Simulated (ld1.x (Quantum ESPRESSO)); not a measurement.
# Pseudopotential generation for Sm: TM, PBEsol

Do these settings give a usable potential? It is generated, then checked for transferability, scattering, ghosts and hardness.

The numbers are computed with ld1.x (Quantum ESPRESSO) 7.5 (PBEsol, scalar-relativistic, spin-unpolarised reference atom).

## Step 1: The design

Typed settings, in words:

| Quantity | Value |
| --- | --- |
| element | samarium (Sm, Z = 62) |
| type | norm-conserving Troullier–Martins (Kleinman–Bylander form) |
| frozen core | [Xe] |
| valence charge | 8 |
| reference configuration | 4f5.5 5d0.5 6s2 6p0 |
| partial waves | 6p (bound, empty): rc 3.05 bohr; 5d (bound): rc 2.25 bohr; 4f (bound): rc 1.60 bohr; 6s (bound): rc 3.10 bohr |
| local potential | the s channel |
| core correction | Bessel-smoothed model core inside 1.45 bohr |

An earlier all-electron run gives the scale for the radii.

All-electron outer shells of the reference configuration (PBEsol, scalar-relativistic, ld1.x):

```json
{"shell": "5s", "level (eV)": "-45.01", "outermost node (bohr)": "0.68", "outermost maximum (bohr)": "1.25"}
{"shell": "5p", "level (eV)": "-24.63", "outermost node (bohr)": "0.73", "outermost maximum (bohr)": "1.42"}
{"shell": "4f", "level (eV)": "-5.12", "outermost node (bohr)": "–", "outermost maximum (bohr)": "0.61"}
{"shell": "6s", "level (eV)": "-3.83", "outermost node (bohr)": "1.68", "outermost maximum (bohr)": "3.57"}
{"shell": "5d", "level (eV)": "-2.23", "outermost node (bohr)": "0.83", "outermost maximum (bohr)": "2.09"}
{"shell": "6p", "level (eV)": "-1.27", "outermost node (bohr)": "2.02", "outermost maximum (bohr)": "4.76"}
```

## Step 2: Generating the potential

Input file Sm.in:

```
 &input
   title='Sm', zed=62., rel=1, dft='PBESOL', iswitch=3,
   config='[Xe] 4f5.5 5d0.5 6s2 6p0',
   nld=4, rlderiv=3.35, eminld=-2.0, emaxld=5.0, deld=0.02
 /
 &inputp
   pseudotype=2, tm=.true., lloc=0,
   nlcc=.true., new_core_ps=.true., rcore=1.45,
   file_pseudopw='Sm.UPF', file_wfcaegen='ae.wfc', file_wfcncgen='nc.wfc', file_beta='beta', file_chi='chi'
 /
4
6P  2  1   0.00   0.00  3.05  3.05  0.0
5D  3  2   0.50   0.00  2.25  2.25  0.0
4F  4  3   5.50   0.00  1.60  1.60  0.0
6S  1  0   2.00   0.00  3.10  3.10  0.0
 &test
   configts(1)='4f5.5 5d0.5 6s2 6p0'
 /
```

Launch:

```bash
$ ld1.x < Sm.in > Sm.out
```

What the program wrote to Sm.out (without the banner and most projector matrices):

```text
     Program LD1 v.7.5
     --------------------------- All-electron run ----------------------------

     Sm
     scalar relativistic calculation

     atomic number is 62.00
     dft =PBESOL   lsd =0 sic =0 latt =0  beta=0.20 tr2=1.0E-14
     Exchange-correlation= PBESOL
                           (   1   4  10   8   0   0   0)
     mesh =1259 r(mesh) =  99.27220 a.u. xmin = -7.00 dx = 0.01250
     1 Ry =  13.60569312 eV, c = 137.03599908

     n l     nl                  e(Ry)          e(Ha)          e(eV)
     1 0     1S 1( 2.00)     -3429.6753     -1714.8377    -46663.1100
     2 0     2S 1( 2.00)      -560.6611      -280.3306     -7628.1834
     2 1     2P 1( 6.00)      -500.2003      -250.1002     -6805.5724
     3 0     3S 1( 2.00)      -123.0317       -61.5158     -1673.9312
     3 1     3P 1( 6.00)      -104.1347       -52.0674     -1416.8249
     4 0     4S 1( 2.00)       -24.6249       -12.3124      -335.0382
     4 1     4P 1( 6.00)       -18.4096        -9.2048      -250.4756
     3 2     3D 1(10.00)       -78.5422       -39.2711     -1068.6205
     5 0     5S 1( 2.00)        -3.3081        -1.6540       -45.0087
     5 1     5P 1( 6.00)        -1.8102        -0.9051       -24.6286
     4 2     4D 1(10.00)        -9.6914        -4.8457      -131.8586
     4 3     4F 1( 5.50)        -0.3763        -0.1881        -5.1193
     5 2     5D 1( 0.50)        -0.1642        -0.0821        -2.2337
     6 0     6S 1( 2.00)        -0.2817        -0.1409        -3.8329
     6 1     6P 1( 0.00)        -0.0935        -0.0467        -1.2716

     final scf error:  6.8E-15 reached in  29 iterations

     Etot =  -20847.005382 Ry,  -10423.502691 Ha, -283637.957756 eV

     Ekin =   22284.278584 Ry,   11142.139292 Ha,  303193.055878 eV
     Encl =  -50746.753597 Ry,  -25373.376798 Ha, -690444.756427 eV
     Eh   =    8078.254538 Ry,    4039.127269 Ha,  109910.252215 eV
     Exc  =    -462.784907 Ry,    -231.392453 Ha,   -6296.509422 eV

     normalization and overlap integrals

     s(1S/1S) =  1.000000  <r> =   0.0227  <r2> =    0.0007  r(max) =   0.0144
     s(2S/2S) =  1.000000  <r> =   0.0970  <r2> =    0.0111  r(max) =   0.0819
     s(2P/2P) =  1.000000  <r> =   0.0855  <r2> =    0.0089  r(max) =   0.0662
     s(3S/3S) =  1.000000  <r> =   0.2551  <r2> =    0.0743  r(max) =   0.2341
     s(3P/3P) =  1.000000  <r> =   0.2534  <r2> =    0.0744  r(max) =   0.2283
     s(4S/4S) =  1.000000  <r> =   0.5789  <r2> =    0.3782  r(max) =   0.5408
     s(4P/4P) =  1.000000  <r> =   0.6128  <r2> =    0.4271  r(max) =   0.5615
     s(3D/3D) =  1.000000  <r> =   0.2310  <r2> =    0.0628  r(max) =   0.1869
     s(5S/5S) =  1.000000  <r> =   1.3985  <r2> =    2.2005  r(max) =   1.2497
     s(5P/5P) =  1.000000  <r> =   1.6402  <r2> =    3.0596  r(max) =   1.4160
     s(4D/4D) =  1.000000  <r> =   0.6694  <r2> =    0.5200  r(max) =   0.5903
     s(4F/4F) =  1.000000  <r> =   0.9651  <r2> =    1.2619  r(max) =   0.6129
     s(5D/5D) =  1.000000  <r> =   3.0556  <r2> =   11.5927  r(max) =   2.0862
     s(6S/6S) =  1.000000  <r> =   4.1811  <r2> =   19.8379  r(max) =   3.5711
     s(6P/6P) =  1.000000  <r> =   5.8071  <r2> =   38.8547  r(max) =   4.7606

     ------------------------ End of All-electron run ------------------------

     --------------------- Generating NC pseudopotential ---------------------

      Generating local pot.: lloc=0, matching radius rcloc =   3.1000

      Computing core charge for nlcc:

       r > 1.45 : true rho core
      Core charge pseudized with two Bessel functions
      Integrated core pseudo-charge :  12.76

      Wfc   6P  rcut= 3.074  Using Troullier-Martins method

      Wfc   5D  rcut= 2.277  Using Troullier-Martins method

      Wfc   4F  rcut= 1.605  Using Troullier-Martins method

     ------------------- End of pseudopotential generation -------------------

     [... the all-electron block is printed once more ...]


     Computing logarithmic derivative in   3.33387
     Computing logarithmic derivative in   3.33387
     Computing the partial wave expansion
       no projector for channel:   0
     R is outside the sphere for l=    1 j= 0.00
     R is outside the sphere for l=    2 j= 0.00
     R is outside the sphere for l=    3 j= 0.00

     ---------------------- Testing the pseudopotential ----------------------

     Sm
     scalar relativistic calculation

     atomic number is 62.00   valence charge is  8.00
     dft =PBESOL   lsd =0 sic =0 latt =0  beta=0.20 tr2=1.0E-14
     mesh =1259 r(mesh) =  99.27220 xmin = -7.00 dx = 0.01250

     n l     nl             e AE (Ry)        e PS (Ry)    De AE-PS (Ry)
     4 3     4F   1( 5.50)       -0.37626       -0.37626       -0.00000
     3 2     5D   1( 0.50)       -0.16418       -0.16418       -0.00000
     1 0     6S   1( 2.00)       -0.28171       -0.28171        0.00000
     2 1     6P   1( 0.00)       -0.09346       -0.09346       -0.00000

     eps = 6.6E-15  iter = 11

     Etot =  -20847.005382 Ry,  -10423.502691 Ha, -283637.957756 eV
     Etotps =   -54.251187 Ry,     -27.125594 Ha,    -738.125005 eV

     Ekin =     122.745062 Ry,      61.372531 Ha,    1670.031651 eV
     Encl =     -56.688922 Ry,     -28.344461 Ha,    -771.292070 eV
     Ehrt =      36.776108 Ry,      18.388054 Ha,     500.364434 eV
     Ecxc =     -28.202616 Ry,     -14.101308 Ha,    -383.716139 eV
     (Ecc =     -15.804243 Ry,      -7.902122 Ha,    -215.027684 eV)
     Epseu=    -128.880820 Ry,     -64.440410 Ha,   -1753.512881 eV

     ---------------------- End of pseudopotential test ----------------------
```

Wall time 2.2 s (1 thread of Neoverse-V1, shared host). This counts the later configuration tests of the new file too.

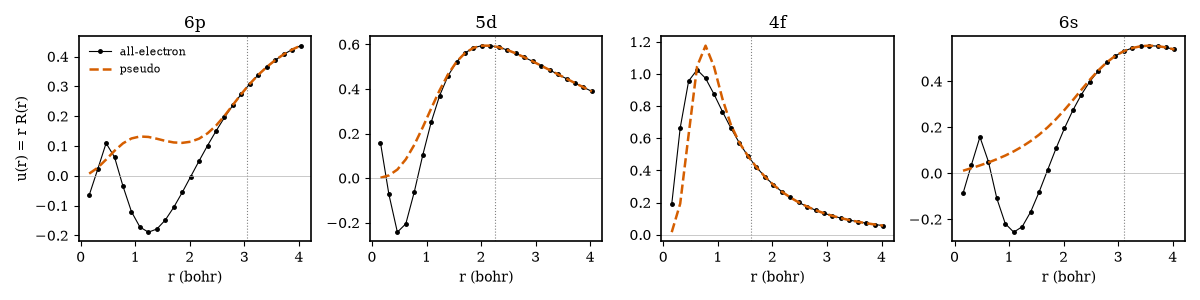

Bound waves of the atom and their pseudo partners (6p, 5d, 4f, 6s), with the matching radii dotted. The curves join 26 sampled radii, too few to resolve the innermost nodes.

(Part 1 of 2 ends here.)
